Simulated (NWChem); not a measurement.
Run report: AlHClO, single-point calculation

The run: single-point calculation of AlHClO, multiplicity 2, SMILES [O][AlH][Cl]. Method and program: CCSD/6-31+G*, UHF (NWChem 7.3.0).

The run did not end well. The geometry comes from this level: PBE0-D4/def2-TZVP.

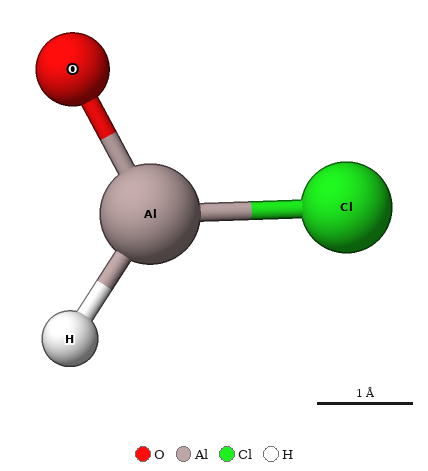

Fig. 1: The input geometry (ball-and-stick view, seen on its broad side). Sticks mark near contacts. Bond lengths as drawn: Al–Cl 2.08 Å, Al–H 1.57 Å and Al–O 1.73 Å.

### Input
```
start input
title "AlClHO energy"
memory 2200 mb

geometry units angstroms noautoz
load format xyz input.xyz
end

basis spherical bse
* library 6-31+G*
end

scf
nopen 1
uhf
thresh 1e-06
maxiter 50
print low
end

tce
scf
ccsd
freeze core 11
maxiter 2
end

task tce
```

### File input.xyz
```
4
AlClHO energy
O      0.290600    -1.035900     1.350600
Al     0.118400     0.049000     0.015600
Cl    -1.573200    -0.210600    -1.168800
H      1.219700     1.137300    -0.217800
```

Launch command:
```bash
nwchem input.nw > input.out
```

### The program's output
```
Northwest Computational Chemistry Package (NWChem) 7.3.0
             --------------------------------------------------------

           Job information
           ---------------

    nwchem branch   = 7.3.0
    use scalapack   = T
    input           = input.nw
    prefix          = input.
    data base       = ./input.db
    status          = startup
    nproc           =        1

           Memory information
           ------------------

    heap     =     72089596 doubles =      550.0 Mbytes
    stack    =     72089601 doubles =      550.0 Mbytes
    global   =    144179200 doubles =     1100.0 Mbytes (distinct from heap & stack)
    total    =    288358397 doubles =     2200.0 Mbytes
    verify   = yes
    hardfail = no

           Directory information
           ---------------------

  0 permanent = .
  0 scratch   = .

                                NWChem Input Module
                                -------------------

                                   AlClHO energy
                                   -------------

 Scaling coordinates for geometry "geometry" by  1.889725989
 (inverse scale =  0.529177249)

 CS  symmetry detected

                             Geometry "geometry" -> ""
                             -------------------------

 Output coordinates in angstroms (scale by  1.889725989 to convert to a.u.)

  No.       Tag          Charge          X              Y              Z
 ---- ---------------- ---------- -------------- -------------- --------------
    1 O                    8.0000    -0.67192034    -1.83720877     0.00000000
    2 Al                  13.0000     0.51903325    -0.58400672     0.00000000
    3 Cl                  17.0000    -0.20030110     1.36900741     0.00000000
    4 H                    1.0000     2.03304922    -0.98336845     0.00000000

      Atomic Mass
      -----------

      O                 15.994910
      Al                26.981540
      Cl                34.968850
      H                  1.007825

 Effective nuclear repulsion energy (a.u.)     118.8905898532

            Nuclear Dipole moment (a.u.)
            ----------------------------
        X                 Y               Z
 ---------------- ---------------- ----------------
     0.0000000000     0.0000000000     0.0000000000

      Symmetry information
      --------------------

 Group name             Cs
 Group number              2
 Group order               2
 No. of unique centers     4

      Symmetry unique atoms

     1    2    3    4

            XYZ format geometry
            -------------------
     4
 geometry
 O                    -0.67192034    -1.83720877     0.00000000
 Al                    0.51903325    -0.58400672     0.00000000
 Cl                   -0.20030110     1.36900741     0.00000000
 H                     2.03304922    -0.98336845     0.00000000

 ==============================================================================
                                internuclear distances
 ------------------------------------------------------------------------------
       center one      |      center two      | atomic units |  angstroms
 ------------------------------------------------------------------------------
    2 Al               |   1 O                |     3.26703  |     1.72884
    3 Cl               |   2 Al               |     3.93304  |     2.08128
    4 H                |   2 Al               |     2.95894  |     1.56580
 ------------------------------------------------------------------------------
                         number of included internuclear distances:          3
 ==============================================================================

 ==============================================================================
                                 internuclear angles
 ------------------------------------------------------------------------------
        center 1       |       center 2       |       center 3       |  degrees
 ------------------------------------------------------------------------------
    1 O                |   2 Al               |   3 Cl               |   116.24
    1 O                |   2 Al               |   4 H                |   118.76
    3 Cl               |   2 Al               |   4 H                |   125.00
 ------------------------------------------------------------------------------
                            number of included internuclear angles:          3
 ==============================================================================

 Summary of "ao basis" -> "" (spherical)
 ------------------------------------------------------------------------------
       Tag                 Description            Shells   Functions and Types
 ---------------- ------------------------------  ------  ---------------------
 *                          6-31+G*                   on all atoms

                      Basis "ao basis" -> "ao basis" (spherical)
                      -----
  [basis functions not shown]

 Summary of "ao basis" -> "ao basis" (spherical)
 ------------------------------------------------------------------------------
       Tag                 Description            Shells   Functions and Types
 ---------------- ------------------------------  ------  ---------------------
 O                          6-31+G*                  8       18   4s3p1d
 Al                         6-31+G*                 10       22   5s4p1d
 Cl                         6-31+G*                 10       22   5s4p1d
 H                          6-31+G*                  2        2   2s

                                 NWChem SCF Module
                                 -----------------

                                   AlClHO energy

  ao basis        = "ao basis"
  functions       =    64
  atoms           =     4
  alpha electrons =    20
  beta  electrons =    19
  charge          =   0.00
  wavefunction    = UHF
  input vectors   = atomic
  output vectors  = ./input.movecs
  use symmetry    = T
  symmetry adapt  = T

 Forming initial guess at       0.0s

 Starting SCF solution at       0.3s

  ga_iter_lsolve: convergence stagnant ... aborting solve

       Final UHF  results
       ------------------

         Total SCF energy =   -776.898664459276
      One electron energy =  -1313.203813182487
      Two electron energy =    417.414558869981
 Nuclear repulsion energy =    118.890589853229

                       Sz =      0.5000
                 Sz(Sz+1) =      0.7500
                      S^2 =      0.7575

        Time for solution =     14.9s

                   NWChem Extensible Many-Electron Theory Module
                   ---------------------------------------------

              ======================================================
                   This portion of the program was automatically
                  generated by a Tensor Contraction Engine (TCE).
                  The development of this portion of the program
                 and TCE was supported by US Department of Energy,
                Office of Science, Office of Basic Energy Science.
                      TCE is a product of Battelle and PNNL.
              ======================================================

                                   AlClHO energy

            General Information
            -------------------
      Number of processors :     1
         Wavefunction type : Unrestricted Hartree-Fock
          No. of electrons :    39
           Alpha electrons :    20
            Beta electrons :    19
           No. of orbitals :   128
            Alpha orbitals :    64
             Beta orbitals :    64
        Alpha frozen cores :    11
         Beta frozen cores :    11
     Alpha frozen virtuals :     0
      Beta frozen virtuals :     0
         Spin multiplicity : doublet
    Number of AO functions :    64
       Number of AO shells :    30
        Use of symmetry is : on
      Symmetry adaption is : on
         Schwarz screening : 0.10D-09

          Correlation Information
          -----------------------
          Calculation type : Coupled-cluster singles & doubles
   Perturbative correction : none
            Max iterations :        2
        Residual threshold : 0.10D-06
     T(0) DIIS level shift : 0.00D+00
     L(0) DIIS level shift : 0.00D+00
     T(1) DIIS level shift : 0.00D+00
     L(1) DIIS level shift : 0.00D+00
     T(R) DIIS level shift : 0.00D+00
     T(I) DIIS level shift : 0.00D+00
   CC-T/L Amplitude update :  5-th order DIIS
                I/O scheme : Global Array Library
        L-threshold :  0.10D-06
        EOM-threshold :  0.10D-06
 no EOMCCSD initial starts read in
 TCE RESTART OPTIONS
 READ_INT:   F
 WRITE_INT:  F
 READ_TA:    F
 WRITE_TA:   F
 READ_XA:    F
 WRITE_XA:   F
 READ_IN3:   F
 WRITE_IN3:  F
 SLICE:      F
 D4D5:       F
 quantumc:   F
 qrotation:  F
 pwtce:      F
 qducc:      F
 nacto:                         0
 nrotv:                         0
 nrot:                          0

            Memory Information
            ------------------
          Available GA space size is     144171008 doubles
          Available MA space size is     144175572 doubles

 Maximum block size        32 doubles

 tile_dim =     32

 Block   Spin    Irrep     Size     Offset   Alpha
 -------------------------------------------------
   1    alpha     a'     7 doubles       0       1
   2    alpha     a"     2 doubles       7       2
   3    beta      a'     6 doubles       9       3
   4    beta      a"     2 doubles      15       4
   5    alpha     a'    31 doubles      17       5
   6    alpha     a"    13 doubles      48       6
   7    beta      a'    32 doubles      61       7
   8    beta      a"    13 doubles      93       8

 Global array virtual files algorithm will be used

 Parallel file system coherency ......... OK

 Fock matrix recomputed
 1-e file size   =             3338
 1-e file name   = ./input.f1

 tce_ao2e: fast2e=1
 half-transformed integrals in memory

 2-e (intermediate) file size =        27959296
 2-e (intermediate) file name = ./input.v2i

 tce_mo2e: fast2e=1
 2-e integrals stored in memory

 2-e file size   =          8873838
 2-e file name   = ./input.v2
 T1-number-of-tasks                    4

 t1 file size   =              461
 t1 file name   = ./input.t1
 t1 file handle =       -998
 T2-number-of-boxes                   18

 t2 file size   =           192944
 t2 file name   = ./input.t2
 t2 file handle =       -995
CCSD iterations
 ---------------------------------------------------------
 Iter          Residuum       Correlation     Cpu    Wall
 ---------------------------------------------------------
NEW TASK SCHEDULING
CCSD_T1_NTS --- OK
CCSD_T2_NTS --- OK
    1   0.1329531783920  -0.3134973591134     0.1     0.1
    2   0.0404538502437  -0.3373090279705     0.1     0.1
  0 ga offset                   0 size_xx_perproc                 461mx    1
 WRITE TENSOR
  filename: ./input.t1amp.000000
  unit nr:       79
  file size:            461
  rec_mem (KB):     2048
  rec_size:         262144
  number of tasks:            1
  0 ga offset                   0 size_xx_perproc              192944mx    1
 WRITE TENSOR
  filename: ./input.t2amp.000000
  unit nr:       80
  file size:         192944
  rec_mem (KB):     2048
  rec_size:         262144
  number of tasks:            1
 ------------------------------------------------------------------------
 ccsd_energy_loc: maxiter exceeded                   3
 ------------------------------------------------------------------------
 ------------------------------------------------------------------------
  current input line :
    28: task tce
 ------------------------------------------------------------------------
 ------------------------------------------------------------------------
 This type of error is most commonly associated with calculations not reaching convergence criteria
 ------------------------------------------------------------------------

0:ccsd_energy_loc: maxiter exceeded:Received an Error in Communication
  Errorcode: 3
```

### What the run reported

| quantity | value |
| --- | --- |
| outcome | not converged |
| basis functions | 64 |
| hardware | 1 thread of INTEL XEON PLATINUM @ 2.30GHz (Emerald Rapids), 24 GiB of memory available, shared host |
| wall time | 21 s |
| peak memory | 0.39 GiB |

### Diagnosis

Some settings of this run were drawn to be unusual or wrong (cc_iter set to 2 (from 100)). The run did not converge. Its last values are not results. Notes on the run: ccsd_energy_loc: maxiter exceeded.
